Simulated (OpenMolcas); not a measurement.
# Excited-state calculation of CO (part 1 of 2)

System: CO, SMILES [C-]#[O+].
Method: CASSCF/cc-pVDZ-DK, DKH2 (OpenMolcas 26.06).

The geometry comes from this level: PBE0-D4/def2-TZVP.

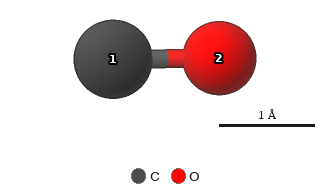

*The structure (ball-and-stick view, seen on its broad side; atoms are numbered from 1 in the order of the input).*

## The input
```
* CO CASSCF
>>> EXPORT MOLCAS_PRINT=2

&GATEWAY
 COORD
 2
 angstrom
 C        0.479900      -0.155100       0.247200
 O       -0.479900       0.155100      -0.247200
 BASIS=cc-pVDZ-DK
 GROUP=NoSym

&SEWARD
 RELATIVISTIC=R02E00

&RASSCF
 FILEORB=$CurrDir/step1.ScfOrb
 SPIN=1
 NACTEL=8 0 0
 INACTIVE=3
 RAS2=7
 CIROOT=5 5 1
 ORBLISTING=NoCore
```

Command:
```bash
export MOLCAS_MEM=1860
pymolcas step2.input > step2.log
```

## Output
```
--- Start Module: gateway ---

                                              &GATEWAY

                       available to each process: 1.9 GB of memory, 1 thread

++    Symmetry information:
      ---------------------

                    Character Table for C1

                             E
                    a        1  x, y, xy, Rz, z, xz, Ry, yz, Rx, I
--

++    Basis set information:
      ----------------------

      Basis set label: C.CC-PVDZ-DK.........

      Electronic valence basis set:
      ------------------
      Associated Effective Charge   6.000000 au
      Associated Actual Charge      6.000000 au
      Nuclear Model: Point charge

      Shell  nPrim  nBasis  Cartesian Spherical Contaminant
         s       9       3        X
         p       4       2        X
         d       1       1                 X

      Basis set label: O.CC-PVDZ-DK.........

      Electronic valence basis set:
      ------------------
      Associated Effective Charge   8.000000 au
      Associated Actual Charge      8.000000 au
      Nuclear Model: Point charge

      Shell  nPrim  nBasis  Cartesian Spherical Contaminant
         s       9       3        X
         p       4       2        X
         d       1       1                 X
--

++    Molecular structure info:
      -------------------------

                    ************************************************
                    **** Cartesian Coordinates / bohr, angstrom ****
                    ************************************************

     Center  Label                x              y              z                     x              y              z
        1      C1               0.906880      -0.293097       0.467140              0.479900      -0.155100       0.247200
        2      O2              -0.906880       0.293097      -0.467140             -0.479900       0.155100      -0.247200
--

            Nuclear Potential Energy             22.61178329 au

--- Stop Module: gateway /rc=_RC_ALL_IS_WELL_ ---

--- Start Module: seward ---

                                              &SEWARD

                       available to each process: 1.9 GB of memory, 1 thread

               SEWARD will generate:
                  Multipole Moment integrals up to order  2
                  Kinetic Energy integrals
                  Nuclear Attraction integrals (point charge)
                  One-Electron Hamiltonian integrals
                  Velocity integrals
                  Relativistic Douglas-Kroll-Hess integrals:
                    - Parametrization         : EXP
                    - DKH order of Hamiltonian: 2
                    - DKH order of Properties : 0
                         - multipole moment operators
                         - electric potential operators
                         - contact operators
                  Orbital angular momentum around ( -0.1294   0.0418  -0.0667 )
                  Velocity quadrupole around ( -0.1294   0.0418  -0.0667 )
                  Two-Electron Repulsion integrals

                   Integrals are discarded if absolute value <: 1.00E-14
                   Integral cutoff threshold is set to       <: 1.00E-16

            Nuclear Potential Energy             22.61178329 au

      Basis set specifications :
      Symmetry species         a
      Basis functions           28

--- Stop Module: seward /rc=_RC_ALL_IS_WELL_ ---

--- Start Module: rasscf ---

                                              &RASSCF

                       available to each process: 1.9 GB of memory, 1 thread

      Header of the ONEINT file:
      --------------------------

      OrdInt status: non-squared

      Cartesian coordinates in angstrom:
      -----------------------------------------------------
      No.  Label        X            Y            Z
      -----------------------------------------------------
       1   C1         0.47990000  -0.15510000   0.24720000
       2   O2        -0.47990000   0.15510000  -0.24720000
      -----------------------------------------------------
      Nuclear repulsion energy =   22.61178329

++    Wave function specifications:
      -----------------------------

      Number of closed shell electrons           6
      Number of electrons in active shells       8
      Max number of holes in RAS1 space          0
      Max nr of electrons in RAS3 space          0
      Number of inactive orbitals                3
      Number of active orbitals                  7
      Number of secondary orbitals              18
      Spin quantum number                      0.0
      State symmetry                             1
--

++    Orbital specifications:
      -----------------------

      Symmetry species                           1
                                                 a
      Frozen orbitals                            0
      Inactive orbitals                          3
      Active orbitals                            7
      RAS1 orbitals                              0
      RAS2 orbitals                              7
      RAS3 orbitals                              0
      Secondary orbitals                        18
      Deleted orbitals                           0
      Number of basis functions                 28
--

++    CI expansion specifications:
      ----------------------------

      Number of CSFs                           490
      Number of spin combinations              630
      Number of determinants                  1225
      Number of root(s) required                 5
      Root chosen for geometry opt.              5
      CI roots used                              1     2     3     4     5
      weights                                0.200 0.200 0.200 0.200 0.200
      highest root included in the CI            5
      max. size of the explicit Hamiltonian    200
--

++    Optimization specifications:
      ----------------------------

      RASSCF algorithm: Conventional
      Maximum number of macro iterations       200
      Maximum number of SX iterations          100
      Threshold for RASSCF energy            1.000E-08
      Threshold for max MO rotation          1.000E-01
      Threshold for max BLB element          1.000E-04
      Level shift parameter                  5.000E-01
      Make Quasi-Newton update
--

      The MO-coefficients are taken from the file:
      step1.ScfOrb
      Title: SCF orbitals

      Total molecular charge    0.00

      ************************************************************************************************************************
      *                                            Wave function control section                                             *
      ************************************************************************************************************************

                                         RASSCF iterations: Energy and convergence statistics
                                         ----------------------------------------------------

          iter iter root      energy       change     param      element    value   shift minimum  type update hh:mm:ss
 Nr of preliminary CI iterations:   4
 ###############################################################################
 ###    WARNING: Large orbital rotation.                                     ###
 ###############################################################################
      Molecular orbital  10 of symmetry 1 MO space 2  weight is    0.483248
        1   1   16    0  -112.57213310    0.00E+00   5.72E-01*   6  17 1 -5.57E-02*  0.00   0.00    SX    NO    0:00:00
        2   5   14    0  -112.61208011   -3.99E-02* -2.22E-01*   3  22 1 -2.58E-02*  0.00   0.00    SX    NO    0:00:00
        3   4    9    0  -112.61971553   -7.64E-03*  1.34E-01*   3  23 1 -1.30E-02*  0.00   0.00    SX    NO    0:00:00
        4   4    9    0  -112.62337542   -3.66E-03*  9.09E-02    3   4 1  4.33E-03*  0.00   0.00    SX    NO    0:00:00
        5   4    9    0  -112.62568564   -2.31E-03*  9.06E-02   10  23 1 -3.58E-03*  0.00   2.50    LS   YES    0:00:00
        6   4    8    0  -112.62708834   -1.40E-03* -7.00E-02    4  14 1  5.95E-03*  0.00   1.50    QN   YES    0:00:00
        7   4    8    0  -112.62751988   -4.32E-04*  2.01E-02    4  23 1  2.86E-03*  0.00   1.15    QN   YES    0:00:00
        8   3    8    0  -112.62758626   -6.64E-05*  1.74E-02    3  10 1  9.37E-04*  0.00   1.63    QN   YES    0:00:00
        9   4    7    0  -112.62761916   -3.29E-05*  1.70E-02    4  14 1 -8.09E-04*  0.00   1.57    QN   YES    0:00:00
       10   4    7    0  -112.62763426   -1.51E-05*  9.54E-03    4  23 1 -8.42E-04*  0.00   1.51    QN   YES    0:00:00
       11   4    7    0  -112.62763890   -4.64E-06*  1.46E-03    4  23 1 -3.52E-04*  0.00   1.26    QN   YES    0:00:00
       12   3    6    0  -112.62763942   -5.25E-07*  4.58E-04    4  23 1 -4.86E-05   0.00   1.17    QN   YES    0:00:00
       13   3    5    0  -112.62763945   -2.75E-08*  9.64E-05    7  13 1 -1.69E-05   0.00   1.12    QN   YES    0:00:00
       14   1    4    0  -112.62763945   -6.49E-10   5.60E-05    4  23 1  3.05E-06   0.00   0.86    QN   YES    0:00:00
      Convergence after 14 iterations
       15   1    4    0  -112.62763945   -1.10E-10   5.60E-05    2  13 1  1.37E-06   0.00   0.86    QN   YES    0:00:00

      ************************************************************************************************************************
                                                      Wave function printout:
                       occupation of active orbitals, and spin coupling of open shells (u,d: Spin up or down)
      ************************************************************************************************************************

      Note: transformation to natural orbitals
      has been made, which may change the order of the CSFs.

      printout of CI-coefficients larger than  0.05 for root  1
      energy=    -112.922454
      conf/sym  1111111     Coeff  Weight
             1  2222000   0.96574 0.93265
             3  2220200  -0.06144 0.00378
             6  2220020  -0.06144 0.00378
            71  2202200  -0.09793 0.00959
            92  2ud2ud0  -0.08830 0.00780
           134  2022020  -0.09793 0.00959
           191  2uu2dd0  -0.08911 0.00794

      printout of CI-coefficients larger than  0.05 for root  2
      energy=    -112.577072
      conf/sym  1111111     Coeff  Weight
             4  222u0d0  -0.95067 0.90377
             9  22200ud   0.05426 0.00294
            14  22udud0  -0.11459 0.01313
            37  2u2d020  -0.14793 0.02188
            73  220u2d0  -0.11260 0.01268
            95  2udud20  -0.07041 0.00496
           112  u2d2ud0  -0.07127 0.00508
           154  ud22020  -0.09751 0.00951
           193  2uudd20   0.07030 0.00494

      printout of CI-coefficients larger than  0.05 for root  3
      energy=    -112.577071
      conf/sym  1111111     Coeff  Weight
             2  222ud00   0.95067 0.90377
             8  2220u0d  -0.05426 0.00294
            12  22ud200   0.14793 0.02188
            34  2u2dud0   0.11459 0.01313
            93  2udu2d0  -0.07041 0.00496
           111  u2d2200   0.09751 0.00951
           135  202ud20  -0.11260 0.01268
           152  ud22ud0   0.07127 0.00508
           192  2uud2d0  -0.07030 0.00494

      printout of CI-coefficients larger than  0.05 for root  4
      energy=    -112.533231
      conf/sym  1111111     Coeff  Weight
            13  22u20d0  -0.68611 0.47075
            16  22u02d0   0.06655 0.00443
            31  2u22d00   0.68578 0.47029
            38  2u20d20   0.06652 0.00442
            72  2202ud0   0.09171 0.00841
            91  2ud2200  -0.09166 0.00840
            94  2ud2020   0.09171 0.00841
           132  2022ud0  -0.09165 0.00840

      printout of CI-coefficients larger than  0.05 for root  5
      energy=    -112.528370
      conf/sym  1111111     Coeff  Weight
             3  2220200   0.07861 0.00618
             6  2220020  -0.07861 0.00618
            11  22u2d00   0.67567 0.45653
            18  22u0d20   0.06528 0.00426
            33  2u220d0  -0.67568 0.45654
            36  2u202d0   0.06528 0.00426
            52  u22d200   0.05813 0.00338
            57  u22d020  -0.05813 0.00338
            71  2202200  -0.14680 0.02155
           134  2022020   0.14681 0.02155

      Natural orbitals and occupation numbers for root  1
      sym 1:   1.984043   1.954587   1.954586   1.972970   0.057655   0.057655   0.018504

      Natural orbitals and occupation numbers for root  2
      sym 1:   1.965790   1.971070   1.939855   1.014406   0.064045   1.026918   0.017916

      Natural orbitals and occupation numbers for root  3
      sym 1:   1.965790   1.939855   1.971070   1.014406   1.026918   0.064044   0.017916

      Natural orbitals and occupation numbers for root  4
      sym 1:   1.987947   1.495407   1.494910   1.971283   0.518232   0.518713   0.013507

      Natural orbitals and occupation numbers for root  5
      sym 1:   1.988149   1.502632   1.502644   1.933115   0.530050   0.530062   0.013347

      ************************************************************************************************************************
      *                                                    Final results                                                     *
      ************************************************************************************************************************

++    Final optimization conditions:
      ------------------------------
```

Time and hardware: the OpenMolcas run behind this (2 atoms in its input) took 2.5 s of wall time on one thread of Intel Xeon 6975P-C (Granite Rapids). The host was shared, so the time is rough.
